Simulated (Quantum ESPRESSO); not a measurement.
## Run report: RuTe₃, band-structure run (part 1 of 2)

- system: RuTe₃ (8 atoms in the cell)
- method: Kohn-Sham DFT of a periodic cell, PW86PBE with D3, GBRV 1.5 PBE, no spin polarisation (Quantum ESPRESSO 7.5)

The structure was made by swapping elements on the sites of another compound; it need not be a known phase.

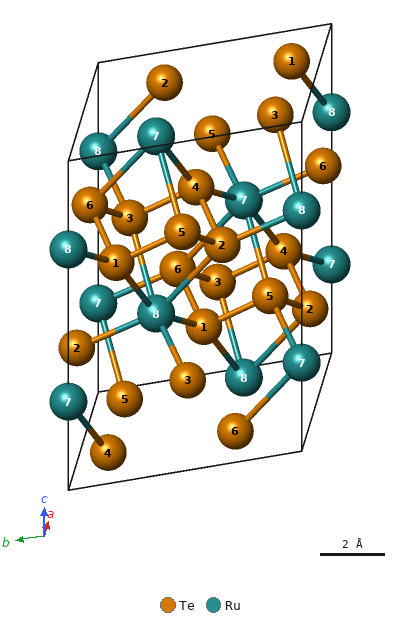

Figure 1. The structure as given in the input (ball-and-stick view of the cell 3 times as large as that of the calculation, set on its symmetry axes, seen at an oblique angle; atoms are numbered from 1 in the order of the input). An atom can appear more than once, as a periodic image.

Input:
```
&CONTROL
  calculation = 'scf'
  prefix = 'pwscf'
  outdir = './tmp'
  pseudo_dir = './pseudo'
  tprnfor = .true.
  tstress = .true.
  disk_io = 'low'
/
&SYSTEM
  ibrav = 0
  nat = 8
  ntyp = 2
  ecutwfc = 45
  ecutrho = 360
  nbnd = 45
  input_dft = 'pw86pbe'
  occupations = 'smearing'
  smearing = 'mp'
  degauss = 0.01469973
  vdw_corr = 'grimme-d3'
  dftd3_version = 3
/
&ELECTRONS
  conv_thr = 1.6d-09
  electron_maxstep = 120
  mixing_beta = 0.5
/
ATOMIC_SPECIES
Te   127.6000 te_pbe_v1.uspp.F.UPF
Ru   101.0700 ru_pbe_v1.2.uspp.F.UPF
CELL_PARAMETERS angstrom
   4.0123894100    2.3165541100    3.7684244900
  -4.0123894100    2.3165541100    3.7684244900
   0.0000000000   -4.6331082200    3.7684244900
ATOMIC_POSITIONS crystal
Te     0.7969999900    0.2520000000    0.7969999900
Te     0.7969999900    0.7969999900    0.2520000000
Te     0.2520000000    0.7969999900    0.7969999900
Te     0.2030000100    0.7480000000    0.2030000100
Te     0.7480000000    0.2030000100    0.2030000100
Te     0.2030000100    0.2030000100    0.7480000000
Ru     0.2689999900    0.2689999900    0.2689999900
Ru     0.7310000100    0.7310000100    0.7310000100
K_POINTS automatic
5 5 5 0 0 0
```

File bands.in:
```
&CONTROL
  calculation = 'bands'
  prefix = 'pwscf'
  outdir = './tmp'
  pseudo_dir = './pseudo'
  disk_io = 'low'
  verbosity = 'high'
/
&SYSTEM
  ibrav = 0
  nat = 8
  ntyp = 2
  ecutwfc = 45
  ecutrho = 360
  nbnd = 45
  input_dft = 'pw86pbe'
  occupations = 'smearing'
  smearing = 'mp'
  degauss = 0.01469973
  vdw_corr = 'grimme-d3'
  dftd3_version = 3
/
&ELECTRONS
  conv_thr = 1d-08
  electron_maxstep = 120
  mixing_beta = 0.5
  diago_full_acc = .true.
/
ATOMIC_SPECIES
Te   127.6000 te_pbe_v1.uspp.F.UPF
Ru   101.0700 ru_pbe_v1.2.uspp.F.UPF
CELL_PARAMETERS angstrom
   4.0123894100    2.3165541100    3.7684244900
  -4.0123894100    2.3165541100    3.7684244900
   0.0000000000   -4.6331082200    3.7684244900
ATOMIC_POSITIONS crystal
Te     0.7969999900    0.2520000000    0.7969999900
Te     0.7969999900    0.7969999900    0.2520000000
Te     0.2520000000    0.7969999900    0.7969999900
Te     0.2030000100    0.7480000000    0.2030000100
Te     0.7480000000    0.2030000100    0.2030000100
Te     0.2030000100    0.2030000100    0.7480000000
Ru     0.2689999900    0.2689999900    0.2689999900
Ru     0.7310000100    0.7310000100    0.7310000100
K_POINTS crystal
60
 0.0000000000  0.0000000000  0.0000000000 1
 0.0714285714  0.0000000000  0.0000000000 1
 0.1428571429  0.0000000000  0.0000000000 1
 0.2142857143  0.0000000000  0.0000000000 1
 0.2857142857  0.0000000000  0.0000000000 1
 0.3571428571  0.0000000000  0.0000000000 1
 0.4285714286  0.0000000000  0.0000000000 1
 0.5000000000  0.0000000000  0.0000000000 1
 0.5000000000  0.0465103616 -0.0465103616 1
 0.5000000000  0.0930207231 -0.0930207231 1
 0.5000000000  0.1395310847 -0.1395310847 1
 0.5000000000  0.1860414462 -0.1860414462 1
 0.5000000000  0.2325518078 -0.2325518078 1
 0.5000000000  0.2790621693 -0.2790621693 1
 0.5000000000  0.3255725309 -0.3255725309 1
 0.5000000000  0.3720828925 -0.3720828925 1
 0.5000000000  0.4185932540 -0.4185932540 1
 0.5814067460  0.5000000000  0.4185932540 1
 0.5000000000  0.5000000000  0.5000000000 1
 0.4545454545  0.4545454545  0.4545454545 1
 0.4090909091  0.4090909091  0.4090909091 1
 0.3636363636  0.3636363636  0.3636363636 1
 0.3181818182  0.3181818182  0.3181818182 1
 0.2727272727  0.2727272727  0.2727272727 1
 0.2272727273  0.2272727273  0.2272727273 1
 0.1818181818  0.1818181818  0.1818181818 1
 0.1363636364  0.1363636364  0.1363636364 1
 0.0909090909  0.0909090909  0.0909090909 1
 0.0454545455  0.0454545455  0.0454545455 1
 0.0000000000  0.0000000000  0.0000000000 1
 0.0459296627  0.0000000000 -0.0459296627 1
 0.0918593254  0.0000000000 -0.0918593254 1
 0.1377889881  0.0000000000 -0.1377889881 1
 0.1837186508  0.0000000000 -0.1837186508 1
 0.2296483135  0.0000000000 -0.2296483135 1
 0.2755779762  0.0000000000 -0.2755779762 1
 0.3215076389  0.0000000000 -0.3215076389 1
 0.3674373016  0.0000000000 -0.3674373016 1
 0.4133669643  0.0000000000 -0.4133669643 1
 0.4592966270  0.0000000000 -0.4592966270 1
 0.5407033730  0.4592966270  0.0000000000 1
 0.5000000000  0.5000000000  0.0000000000 1
 0.5067838955  0.5067838955  0.0697655423 1
 0.5135677910  0.5135677910  0.1395310847 1
 0.5203516865  0.5203516865  0.2092966270 1
 0.5271355820  0.5271355820  0.2790621693 1
 0.5339194775  0.5339194775  0.3488277117 1
 0.5407033730  0.5407033730  0.4185932540 1
 0.5000000000  0.5000000000  0.5000000000 1
 0.5000000000  0.0000000000  0.0000000000 1
 0.5081406746  0.0459296627  0.0459296627 1
 0.5162813492  0.0918593254  0.0918593254 1
 0.5244220238  0.1377889881  0.1377889881 1
 0.5325626984  0.1837186508  0.1837186508 1
 0.5407033730  0.2296483135  0.2296483135 1
 0.5488440476  0.2755779762  0.2755779762 1
 0.5569847222  0.3215076389  0.3215076389 1
 0.5651253968  0.3674373016  0.3674373016 1
 0.5732660714  0.4133669643  0.4133669643 1
 0.5814067460  0.4592966270  0.4592966270 1
```

Run as:
```bash
OMP_NUM_THREADS=1 pw.x -in pw.in > pw.out
OMP_NUM_THREADS=1 pw.x -in bands.in > bands.out
```

Output:
```
This program is part of the open-source Quantum ESPRESSO suite
     for quantum simulation of materials; please cite
         "P. Giannozzi et al., J. Phys.:Condens. Matter 21 395502 (2009);
         "P. Giannozzi et al., J. Phys.:Condens. Matter 29 465901 (2017);
         "P. Giannozzi et al., J. Chem. Phys. 152 154105 (2020);
          URL
     in publications or presentations arising from this work. More details at

     IMPORTANT: XC functional enforced from input :
     Exchange-correlation= PW86PBE
                           (   1   4  21   4   0   0   0)
     Any further DFT definition will be discarded
     Please, verify this is what you really want

     Message from routine setup:
     using ibrav=0 with symmetry is DISCOURAGED, use correct ibrav instead

     G-vector sticks info
     --------------------
     sticks:   dense  smooth     PW     G-vecs:    dense   smooth      PW
     Sum        3639    1811    507               163489    57763    8633

     Using Slab Decomposition

     bravais-lattice index     =            0
     lattice parameter (alat)  =      11.2857  a.u.
     unit-cell volume          =    1418.2513 (a.u.)^3
     number of atoms/cell      =            8
     number of atomic types    =            2
     number of electrons       =        68.00
     number of Kohn-Sham states=           45
     kinetic-energy cutoff     =      45.0000  Ry
     charge density cutoff     =     360.0000  Ry
     scf convergence threshold =      1.6E-09
     mixing beta               =       0.5000
     number of iterations used =            8  plain     mixing
     Exchange-correlation= PW86PBE
                           (   1   4  21   4   0   0   0)

     celldm(1)=  11.285750  celldm(2)=   0.000000  celldm(3)=   0.000000
     celldm(4)=   0.000000  celldm(5)=   0.000000  celldm(6)=   0.000000

     crystal axes: (cart. coord. in units of alat)
               a(1) = (   0.671849   0.387892   0.630998 )
               a(2) = (  -0.671849   0.387892   0.630998 )
               a(3) = (   0.000000  -0.775784   0.630998 )

     reciprocal axes: (cart. coord. in units 2 pi/alat)
               b(1) = (  0.744215  0.429673  0.528263 )
               b(2) = ( -0.744215  0.429673  0.528263 )
               b(3) = ( -0.000000 -0.859346  0.528263 )

     PseudoPot. # 1 for Te read from file:
     te_pbe_v1.uspp.F.UPF
     Pseudo is Ultrasoft + core correction, Zval =  6.0
     Generated by new atomic code, or converted to UPF format
     Using radial grid of  891 points,  5 beta functions with:
                l(1) =   0
                l(2) =   0
                l(3) =   1
                l(4) =   1
                l(5) =   2
     Q(r) pseudized with  6 coefficients,  rinner =    1.800   1.800   1.800
                                                       1.800   1.800

     PseudoPot. # 2 for Ru read from file:
     ru_pbe_v1.2.uspp.F.UPF
     Pseudo is Ultrasoft + core correction, Zval = 16.0
     Generated by new atomic code, or converted to UPF format
     Using radial grid of  967 points,  6 beta functions with:
                l(1) =   0
                l(2) =   0
                l(3) =   1
                l(4) =   1
                l(5) =   2
                l(6) =   2
     Q(r) pseudized with  8 coefficients,  rinner =    1.300   1.300   1.300
                                                       1.300   1.300

     atomic species   valence    mass     pseudopotential
     Te                6.00   127.60000     Te( 1.00)
     Ru               16.00   101.07000     Ru( 1.00)

     12 Sym. Ops., with inversion, found

   Cartesian axes

     site n.     atom                  positions (alat units)
         1        Te     tau(   1) = (   0.3661576  -0.2114012   1.1648230  )
         2        Te     tau(   2) = (   0.0000000   0.4228023   1.1648230  )
         3        Te     tau(   3) = (  -0.3661576  -0.2114012   1.1648230  )
         4        Te     tau(   4) = (  -0.3661576   0.2114012   0.7281722  )
         5        Te     tau(   5) = (   0.3661576   0.2114012   0.7281722  )
         6        Te     tau(   6) = (  -0.0000000  -0.4228023   0.7281722  )
         7        Ru     tau(   7) = (  -0.0000000  -0.0000000   0.5092157  )
         8        Ru     tau(   8) = (  -0.0000000  -0.0000000   1.3837795  )

     --------------------------------------------
     DFT-D3 Dispersion Correction (3-body terms):
     --------------------------------------------
       Reference C6 values for interpolation:

         atom   Coordination number   C6
         Ru         0.000          1196.40
         Ru         1.858           758.53
         Ru         8.889           478.01
         Te         0.000           851.07
         Te         0.981           850.20
         Te         1.964           837.16

       Values used:

         atom   Coordination number  R0_AB[au]  C6      C8
         Te         4.149            3.676    837.16  84978.05
         Te         4.149            3.676    837.16  84978.05
         Te         4.149            3.676    837.16  84978.05
         Te         4.149            3.676    837.16  84978.05
         Te         4.149            3.676    837.16  84978.05
         Te         4.149            3.676    837.16  84978.05
         Ru         3.979            3.271    758.53  76980.08
         Ru         3.979            3.271    758.53  76980.08

         Molecular C6 ( Ry / a.u.^6 ) =     52241.60

     number of k points=    19  Methfessel-Paxton smearing, width (Ry)=  0.0147
                       cart. coord. in units 2pi/alat
        k(    1) = (   0.0000000   0.0000000   0.0000000), wk =   0.0160000
        k(    2) = (  -0.0000000  -0.1718691   0.1056527), wk =   0.0960000
        k(    3) = (  -0.0000000  -0.3437382   0.2113053), wk =   0.0960000
        k(    4) = (  -0.1488430  -0.0859346   0.2113053), wk =   0.0960000
        k(    5) = (  -0.1488430  -0.2578037   0.3169580), wk =   0.1920000
        k(    6) = (  -0.1488430   0.4296728  -0.1056527), wk =   0.1920000
        k(    7) = (  -0.1488430   0.2578037   0.0000000), wk =   0.0960000
        k(    8) = (  -0.2976860  -0.1718691   0.4226107), wk =   0.0960000
        k(    9) = (  -0.2976860   0.5156074   0.0000000), wk =   0.0960000
        k(   10) = (  -0.0000000  -0.0000000   0.3169580), wk =   0.0320000
        k(   11) = (  -0.0000000  -0.1718691   0.4226107), wk =   0.0960000
        k(   12) = (  -0.0000000   0.5156074   0.0000000), wk =   0.0960000
        k(   13) = (  -0.0000000   0.3437382   0.1056527), wk =   0.0960000
        k(   14) = (  -0.1488430  -0.0859346   0.5282634), wk =   0.0960000
        k(   15) = (  -0.1488430   0.6015419   0.1056527), wk =   0.1920000
        k(   16) = (  -0.1488430   0.4296728   0.2113053), wk =   0.1920000
        k(   17) = (   0.4465291   0.2578037  -0.3169580), wk =   0.0960000
        k(   18) = (  -0.0000000  -0.0000000   0.6339160), wk =   0.0320000
        k(   19) = (   0.0000000   0.6874765   0.2113053), wk =   0.0960000

     Dense  grid:   163489 G-vectors     FFT dimensions: (  72,  72,  72)

     Smooth grid:    57763 G-vectors     FFT dimensions: (  50,  50,  50)

     Initial potential from superposition of free atoms

     starting charge      65.9987, renormalised to      68.0000

     negative rho (up, down):  1.537E-01 0.000E+00
     Starting wfcs are   50 randomized atomic wfcs

     Self-consistent Calculation

     iteration #  1     ecut=    45.00 Ry     beta= 0.50
     Davidson diagonalization with overlap
     ethr =  1.00E-02,  avg # of iterations =  3.3

     negative rho (up, down):  1.481E-01 0.000E+00

     total energy              =    -546.71609384 Ry
     estimated scf accuracy    <       1.04117557 Ry

     iteration #  2     ecut=    45.00 Ry     beta= 0.50
     Davidson diagonalization with overlap
     ethr =  1.53E-03,  avg # of iterations =  2.9

     negative rho (up, down):  1.501E-01 0.000E+00

     total energy              =    -546.12834195 Ry
     estimated scf accuracy    <       8.77663073 Ry

     iteration #  3     ecut=    45.00 Ry     beta= 0.50
     Davidson diagonalization with overlap
     ethr =  1.53E-03,  avg # of iterations =  2.4

     negative rho (up, down):  1.501E-01 0.000E+00

     total energy              =    -547.11301472 Ry
     estimated scf accuracy    <       0.26654396 Ry

     iteration #  4     ecut=    45.00 Ry     beta= 0.50
     Davidson diagonalization with overlap
     ethr =  3.92E-04,  avg # of iterations =  1.8

     negative rho (up, down):  1.504E-01 0.000E+00

     total energy              =    -547.13145882 Ry
     estimated scf accuracy    <       0.03576731 Ry

     iteration #  5     ecut=    45.00 Ry     beta= 0.50
     Davidson diagonalization with overlap
     ethr =  5.26E-05,  avg # of iterations =  3.4

     negative rho (up, down):  1.508E-01 0.000E+00

     total energy              =    -547.13384996 Ry
     estimated scf accuracy    <       0.00280893 Ry

     iteration #  6     ecut=    45.00 Ry     beta= 0.50
     Davidson diagonalization with overlap
     ethr =  4.13E-06,  avg # of iterations =  7.5

     negative rho (up, down):  1.508E-01 0.000E+00

     total energy              =    -547.13464297 Ry
     estimated scf accuracy    <       0.00070931 Ry

     iteration #  7     ecut=    45.00 Ry     beta= 0.50
     Davidson diagonalization with overlap
     ethr =  1.04E-06,  avg # of iterations =  2.0

     negative rho (up, down):  1.508E-01 0.000E+00

     total energy              =    -547.13471155 Ry
     estimated scf accuracy    <       0.00011226 Ry

     iteration #  8     ecut=    45.00 Ry     beta= 0.50
     Davidson diagonalization with overlap
     ethr =  1.65E-07,  avg # of iterations =  2.1

     negative rho (up, down):  1.507E-01 0.000E+00

     total energy              =    -547.13473029 Ry
     estimated scf accuracy    <       0.00000371 Ry

     iteration #  9     ecut=    45.00 Ry     beta= 0.50
     Davidson diagonalization with overlap
     ethr =  5.46E-09,  avg # of iterations =  5.0

     negative rho (up, down):  1.506E-01 0.000E+00

     total energy              =    -547.13473331 Ry
     estimated scf accuracy    <       0.00000249 Ry

     iteration # 10     ecut=    45.00 Ry     beta= 0.50
     Davidson diagonalization with overlap
     ethr =  3.66E-09,  avg # of iterations =  1.5

     negative rho (up, down):  1.506E-01 0.000E+00

     total energy              =    -547.13473360 Ry
     estimated scf accuracy    <       0.00000002 Ry

     iteration # 11     ecut=    45.00 Ry     beta= 0.50
     Davidson diagonalization with overlap
     ethr =  2.97E-11,  avg # of iterations =  5.1

     negative rho (up, down):  1.506E-01 0.000E+00
```

Timing: the PW86PBE+D3 band structure behind this (8 atoms in its input) took 9.7 min of wall time on one thread of Intel Xeon Platinum 8259CL (Skylake/Cascade Lake). The host was shared, so the time is rough.
